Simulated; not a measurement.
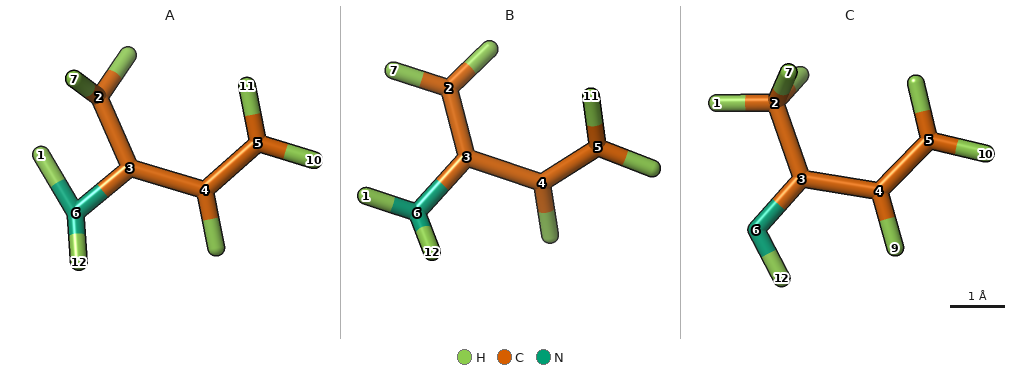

Three geometries of C4H7N: a saddle point and the two minima that it joins, in shuffled order. Style: stick. Shown face on. Sticks join atoms that are closer than about 1.2 times the sum of their covalent radii (a little more with hydrogen).

Stationary points at PBE0-D4/def2-TZVP, single-point energies with CCSD(T)/CBS (def2-TZVPP where no basis is named). The energies are electronic, without zero-point or thermal terms, and both ends are the minima reached downhill from the saddle, with any fragments still in contact. CCSD(T)/CBS stands for a frozen-core estimate: MP2 correlation extrapolated from def2-TZVPP and def2-QZVPP, CCSD(T) minus MP2 from the smaller set.

**Identify the saddle point and describe the reaction.**

Frame A is the saddle point. From C over the saddle to B, a bond forms: H–N (2.47 → 1.28 → 1.01 Å). A bond breaks: C–H (1.09 → 1.52 → 2.57 Å). The saddle has one imaginary mode, 1983i cm⁻¹. With CCSD(T)/CBS the barrier is 66.8 kcal/mol from C and 61.5 kcal/mol from B, and B lies 5.2 kcal/mol above C.

Time and hardware: 3 of the runs behind this (PBE0-D4/def2-TZVP vibrational analysis; inputs of 12 atoms) needed 2.1 to 2.3 min of wall time each, on 4 threads (processor not recorded). The program was a development build.
